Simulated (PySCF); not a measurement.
# C₂H₁₁GeNSi: runs on many settings, part 2 of 2

PySCF 2.14.0. Atoms count from 0.

### 4 TDDFT and polarisability: PBE0/cc-pVDZ in acetone

Job settings and geometry (Å):

```
{"job": {"kind": "uv", "xc": "PBE0", "basis": "cc-pVDZ", "solvent": "acetone", "nstates": 3, "ntriplets": 0, "tda": false}, "charge": 0, "multiplicity": 1}
C     -1.951910     0.482870     0.240045
C     -1.139716    -0.231499     1.310376
Ge     0.758881    -0.566074     0.725449
N      0.870698    -1.858481    -0.569736
Si     1.878119     1.327815    -0.086122
H     -1.490954     1.436422    -0.017406
H     -2.007540    -0.119811    -0.666337
H     -2.969375     0.676903     0.578634
H     -1.127209     0.368633     2.220416
H     -1.616872    -1.179797     1.566309
H      1.424326    -1.284101     1.896467
H      0.435107    -2.746149    -0.360260
H      0.583500    -1.588338    -1.500093
H      3.331127     1.193546    -0.006219
H      1.492120     2.516629     0.678226
H      1.522101     1.580375    -1.486192
```

Level: TDDFT PBE0/cc-pVDZ, vertical, IEF-PCM acetone (non-equilibrium linear response), core orbitals frozen in the response.

What it wrote:

```text
coarse grid: 56504 points
cycle   1  E = -2503.4452244606  dE = -4.549e-01  |g| = 5.015e-01  |ddm| = 6.801e+00
cycle   2  E = -2503.4080401336  dE =  3.718e-02  |g| = 6.368e-01  |ddm| = 1.891e+00
cycle   3  E = -2503.5051475560  dE = -9.711e-02  |g| = 5.025e-02  |ddm| = 1.024e+00
cycle   4  E = -2503.5055947739  dE = -4.472e-04  |g| = 2.527e-02  |ddm| = 1.139e-01
cycle   5  E = -2503.5057535933  dE = -1.588e-04  |g| = 4.531e-03  |ddm| = 4.848e-02
cycle   6  E = -2503.5057586015  dE = -5.008e-06  |g| = 1.308e-03  |ddm| = 1.037e-02
final grid: 117464 points
cycle   7  E = -2503.5057391759  dE =  1.118e-07  |g| = 1.545e-03  |ddm| = 6.071e-03
cycle   8  E = -2503.5057388485  dE =  3.274e-07  |g| = 1.923e-03  |ddm| = 6.218e-03
cycle   9  E = -2503.5057397857  dE = -9.372e-07  |g| = 1.777e-04  |ddm| = 3.316e-03
cycle  10  E = -2503.5057397933  dE = -7.611e-09  |g| = 1.526e-05  |ddm| = 3.262e-04
cycle  11  E = -2503.5057397934  dE = -5.275e-11  |g| = 3.776e-06  |ddm| = 3.894e-05
converged SCF energy = -2503.5057397934

Static polarisability (au): isotropic 112.247, principal 102.580 111.046 123.115

Singlet excitations
state   eV       nm        f      main configurations
  1   5.7377    216.1   0.00204   H->L 0.95
  2   6.2913    197.1   0.04574   H->L+1 0.94
  3   6.7569    183.5   0.05321   H->L+2 0.96
```

Wall time 17 s (1 thread of Arm Neoverse V1, shared host); peak memory 0.8 GiB.

Frontier orbitals and where they lie:

| orbital | eV | atoms |
| --- | --- | --- |
| HOMO−3 | -9.35 | C1 17 %, N3 16 %, C0 15 % |
| HOMO−2 | -8.49 | Ge2 30 %, H10 20 %, N3 14 % |
| HOMO−1 | -8.00 | Si4 30 %, Ge2 29 %, N3 15 % |
| HOMO | -6.56 | N3 59 %, C1 19 %, Ge2 8 % |
| LUMO | 0.50 | Ge2 35 %, Si4 33 %, H15 8 % |
| LUMO+1 | 0.79 | Si4 41 %, Ge2 24 %, H13 11 % |
| LUMO+2 | 1.36 | Si4 52 %, Ge2 29 % |

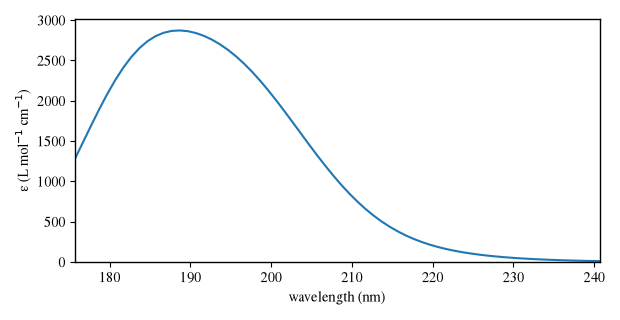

Absorption spectrum: each of the 3 states is a Gaussian band of 0.4 eV half-width at 1/e. Beyond the last state computed it falls off for lack of states.

Ground-state properties from the same run:

| property | computed |
| --- | --- |
| dipole moment (D) | 1.85 |
| polarisability (Å³) | 16.63 |
| HOMO–LUMO gap (eV) | 7.06 |
| −ε(HOMO) (eV) | 6.56 |

### 5 Shielding tensors: HCTH407/pcSseg-1 in acetone

The job, as its differences from that of step 4:

```diff
@@ -1,2 +1,2 @@
-{"job": {"kind": "uv", "xc": "PBE0", "basis": "cc-pVDZ", "solvent": "acetone", "nstates": 3, "ntriplets": 0, "tda": false}, "charge": 0, "multiplicity": 1}
+{"job": {"kind": "nmr", "xc": "HCTH407", "basis": "pcSseg-1", "solvent": "acetone", "pop": true, "scf": {"guess": "huckel"}}, "charge": 0, "multiplicity": 1}
 C     -1.951910     0.482870     0.240045
```

With the program's defaults for keys left out, this is: GIAO HCTH407/pcSseg-1 NMR shielding, non-relativistic, IEF-PCM acetone.

What it wrote:

```text
final grid: 117464 points
cycle   1  E = -2503.2643205923  dE = -1.407e-01  |g| = 2.588e+00  |ddm| = 4.567e+00
cycle   2  E = -2498.9007420972  dE =  4.364e+00  |g| = 3.517e+00  |ddm| = 1.530e+01
cycle   3  E = -2504.7351985714  dE = -5.834e+00  |g| = 9.615e-01  |ddm| = 1.495e+01
cycle   4  E = -2504.9377292501  dE = -2.025e-01  |g| = 5.945e-01  |ddm| = 1.614e+00
cycle   5  E = -2505.0102234359  dE = -7.249e-02  |g| = 2.382e-01  |ddm| = 6.718e-01
cycle   6  E = -2505.0226829463  dE = -1.246e-02  |g| = 7.769e-02  |ddm| = 2.771e-01
cycle   7  E = -2505.0239973295  dE = -1.314e-03  |g| = 2.681e-02  |ddm| = 7.950e-02
cycle   8  E = -2505.0241496059  dE = -1.523e-04  |g| = 5.410e-03  |ddm| = 2.342e-02
cycle   9  E = -2505.0241567606  dE = -7.155e-06  |g| = 1.075e-03  |ddm| = 5.634e-03
cycle  10  E = -2505.0241570535  dE = -2.929e-07  |g| = 3.095e-04  |ddm| = 1.372e-03
cycle  11  E = -2505.0241570731  dE = -1.954e-08  |g| = 8.862e-05  |ddm| = 3.294e-04
cycle  12  E = -2505.0241570744  dE = -1.290e-09  |g| = 2.529e-05  |ddm| = 8.782e-05
cycle  13  E = -2505.0241570745  dE = -1.464e-10  |g| = 4.456e-06  |ddm| = 3.575e-05
converged SCF energy = -2505.0241570745

GIAO shielding tensors (ppm)
atom      isotropic    diamagn.    paramagn.     s11        s22        s33       span
  0 C      171.213     248.395     -77.181    160.102    169.379    184.159     24.057
  1 C      159.269     251.519     -92.250    148.700    156.226    172.880     24.180
  2 Ge    1325.705    2759.604   -1433.899   1159.112   1368.473   1449.531    290.419
  3 N      259.693     320.983     -61.290    225.130    254.845    299.103     73.973
  4 Si     461.301     881.401    -420.101    452.525    454.750    476.627     24.103
  5 H       30.675      32.234      -1.559     25.470     30.699     35.856     10.386
  6 H       30.355      32.417      -2.063     25.887     29.742     35.436      9.550
  7 H       30.200      28.772       1.428     25.157     27.438     38.005     12.847
  8 H       30.524      31.493      -0.970     26.311     28.705     36.555     10.244
  9 H       30.493      31.516      -1.022     26.008     29.166     36.307     10.299
 10 H       26.785      29.947      -3.163     20.418     22.155     37.781     17.364
 11 H       31.779      32.336      -0.556     23.573     26.754     45.011     21.438
 12 H       31.325      34.250      -2.925     23.683     27.750     42.542     18.859
 13 H       28.304      28.350      -0.046     24.639     25.789     34.483      9.844
 14 H       28.299      29.127      -0.828     24.439     26.465     33.994      9.555
 15 H       28.241      29.544      -1.303     24.756     26.564     33.403      8.647
```

It took 24 s on 1 thread of Arm Neoverse V1, shared host; peak memory 0.83 GiB.

This run: σ C1 159.3, C0 171.2, Ge2 1326, N3 259.7, H10 26.78, H13 28.28 ppm (means over like atoms).

### 6 Excited states and response: TPSS/def2-SVPD

The job, as its differences from that of step 5:

```diff
@@ -1,2 +1,2 @@
-{"job": {"kind": "nmr", "xc": "HCTH407", "basis": "pcSseg-1", "solvent": "acetone", "pop": true, "scf": {"guess": "huckel"}}, "charge": 0, "multiplicity": 1}
+{"job": {"kind": "uv", "xc": "TPSS", "basis": "def2-SVPD", "nstates": 1, "ntriplets": 5, "tda": false, "scf": {"aux": "def2-universal-jfit", "max_cycle": 80}}, "charge": 0, "multiplicity": 5}
 C     -1.951910     0.482870     0.240045
```

Level: TPSS/def2-SVPD.

What it wrote:

```text
NotImplementedError: this response code serves closed shells only; the SCF ended at -2503.26880859 Eh with <S^2> = 6.0085
```

Run time: 70 s. Hardware: 1 thread of Arm Neoverse V1, shared host; peak memory 0.52 GiB.

Diagnosis: The input makes an open shell, and this response code serves closed shells alone. Cure: restore the closed-shell charge and spin, or use an unrestricted response code.

### 7 Side by side: NMR shifts

Shifts (ppm) of some atoms, chosen among heavy atoms and hydrogens apart, means over like atoms, with basis size and wall time:

| run | C0 | C1 | H10 | H13 | H8 | H11 | Si4 | functions | time |
| --- | --- | --- | --- | --- | --- | --- | --- | --- | --- |
| PBE0/STO-3G | 19.7 | 10.6 | 2.61 | 1.41 | 0.21 | -1.76 | -118.7 | 53 | 4.8 s |
| HCTH407/pcSseg-1 in acetone | 13.3 | 25.2 | 4.87 | 3.37 | 1.13 | 0.10 | -118.1 | 171 | 24 s |

### 8 Outcome

The summary covers parts 1 to 2.

| quantity | value |
| --- | --- |
| largest coupling of the table (wB97X/3-21G) | 1J(Si,H) Si4–H13, -109.9 Hz |
| 13C shifts against TMS (PBE0/STO-3G) | 19.7, 10.6 ppm |
| 1H shifts against TMS (PBE0/STO-3G, means over atoms taken as alike) | 2.61, 1.41, 0.54, 0.47, 0.21, -1.76 ppm |
| 15N shifts against NH3 (PBE0/STO-3G) | -46.3 ppm |
| 29Si shifts against TMS (PBE0/STO-3G) | -118.7 ppm |
| shieldings of Ge (PBE0/STO-3G) | Ge2 2068.1 ppm |
| lowest singlet (PBE0/cc-pVDZ) | 5.74 eV (216 nm), f = 0.002 |
| brightest single state of those computed | state 3, 6.76 eV, f = 0.053 |
| range of the shift of C1 | 10.6 to 25.2 ppm |
| property runs in this session | 5, of which 1 failed and 1 gave unsound results |

**Reading.** Single values in the summary come from the first run of each kind that ended normally (wB97X/3-21G; PBE0/STO-3G; PBE0/cc-pVDZ), which need not be the best level. A minimal basis gives no usable values, so read them as a test of settings alone. Of the pairs tabulated at wB97X/3-21G, Si4–H13 (mean over like pairs) couples most strongly (-109.9 Hz; Fermi contact -109.4 Hz). Couplings across rotatable bonds belong to this one conformer; where others are populated, the observed values are averages. At PBE0/STO-3G: The largest span, 388 ppm, is at Ge2, where the paramagnetic term is -665 ppm. The lowest singlet, at 5.74 eV, is HOMO→LUMO 0.95 and is weak; of the 3 states computed, the strongest absorption comes from state 3 at 6.76 eV (the last computed, so partners may be missing). The basis of PBE0/cc-pVDZ has no diffuse functions, so Rydberg states are missing and the high states are unreliable. Among the atoms with a shift in every run: In ppm, C1 moves most: its shift spreads over 14.6 ppm, from 10.6 (PBE0/STO-3G) to 25.2 (HCTH407/pcSseg-1 in acetone). A minimal basis is unusable for shieldings, so that end is no result. Spin-orbit coupling is left out, which matters for shieldings and couplings at and beside the heavy atoms. Couplings from bases without tight functions are rough.
